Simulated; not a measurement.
## Electronic structure of H4O2SSi (SMILES O[SiH](O)S) in real space

```xyz
8

O     1.3722   -0.8126   -0.7545
O     0.1273    1.1990   -2.0007
S     2.7085    1.8686   -0.2373
Si    0.9016    0.7673   -0.6127
H     2.0008   -1.1461   -0.1077
H    -0.0834    1.0240    0.4641
H     0.6251    1.1026   -2.8190
H     2.0594    2.9776    0.1800
```

Geometry: PBE0-D3(BJ)/def2-SVP.

Theory: isolated molecule in a Gaussian basis; Kohn-Sham density functional theory, functional PBE0.

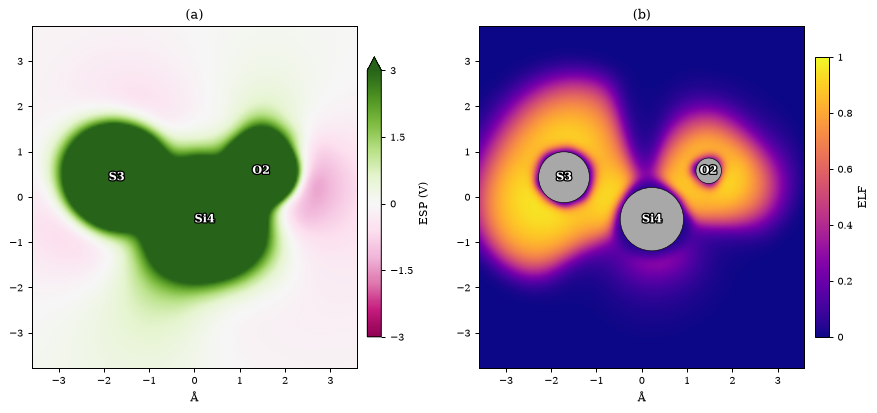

Figure 1. (a) molecular electrostatic potential; (b) ELF on the plane of atoms O2, Si4 and S3. Grey discs cover the atomic cores in the ELF map.

### What does the map show?

- Atoms in the plane: O, S and Si.
- Si–O (1.65 Å): the ELF peaks at about 0.85 between the atoms, as expected for a shared but strongly polarised pair.
- Si–S (2.15 Å): the ELF peaks at about 0.90 between the atoms, as expected for a covalent bond.
- The ELF also peaks beside S3 and O2, away from the bonds: lone-pair regions.
- In this plane, outside the dense part of the molecule, the potential is most negative (−1.3 V) near O2.

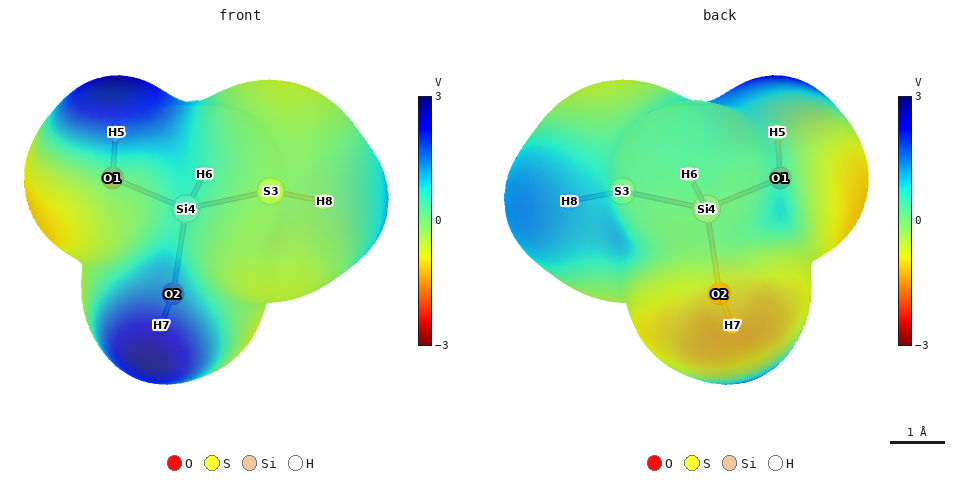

Figure 2. The molecular electrostatic potential painted on the density surface at 0.002 e/bohr³, seen from the front and from behind; the colour scale runs from red (negative) to blue (positive).

### Where is the surface potential most negative and most positive?

The most negative region (about −1.2 V) lies over O2, the most positive (about +2.8 V) over H5 and H7. O2 is a likely acceptor of a hydrogen bond.

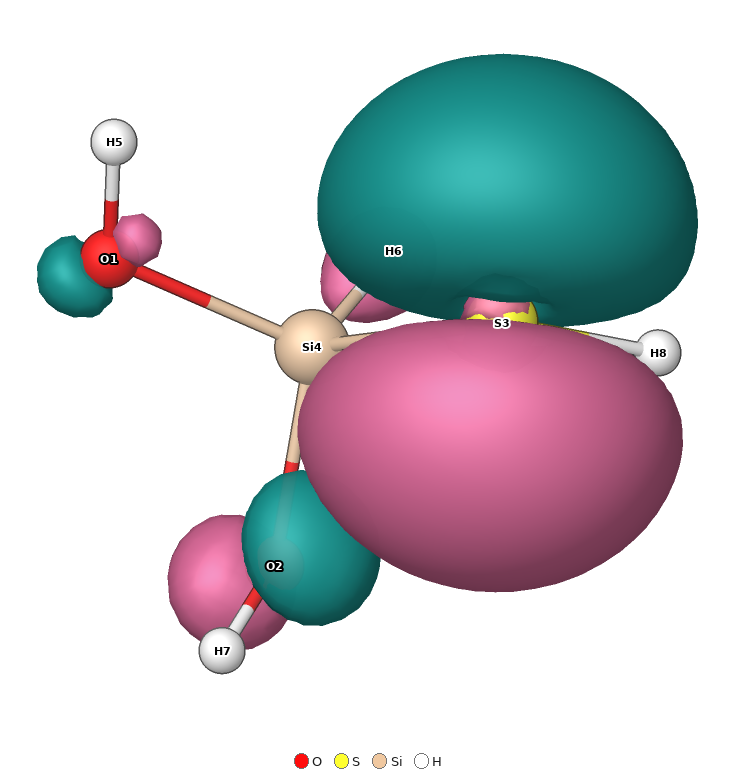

Figure 3. The HOMO at ±0.1 Å⁻³ᐟ² (teal and pink are the two phases), seen at a tilt.

### Where does this orbital lie, and at what energy?

By Hirshfeld shares it lies mainly on S3 (about 80 %); largely a lone pair of S3. Its energy is −7.73 eV.

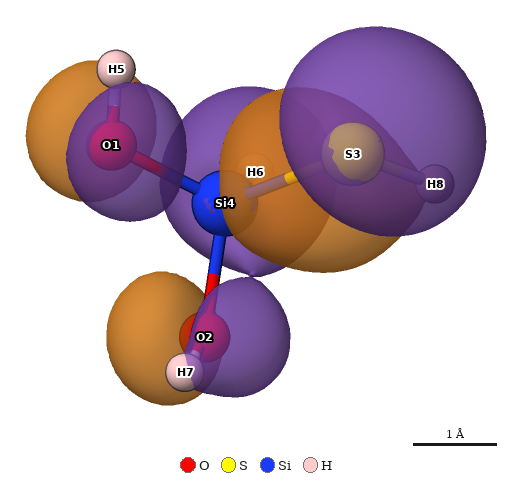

Figure 4. The HOMO−1 at ±0.08 Å⁻³ᐟ² (orange and purple are the two phases), seen across its widest extent.

### Describe this orbital and give its energy.

Its weight (Hirshfeld) is mainly on S3 (about 45 %), Si4 (about 15 %), O1 (about 15 %), H6 (about 10 %) and O2 (about 10 %). Its energy is −8.78 eV.

Timing: the run behind this (8 atoms in its input) took 6.3 s (wall time) on 2 threads of Arm Neoverse V1. Command: `dft run input.yaml --threads 2 --pin off --max-ram 4350MiB --events-out events.jsonl --progress --plain --runs-dir runs`. The host was shared, and the program was a development build.
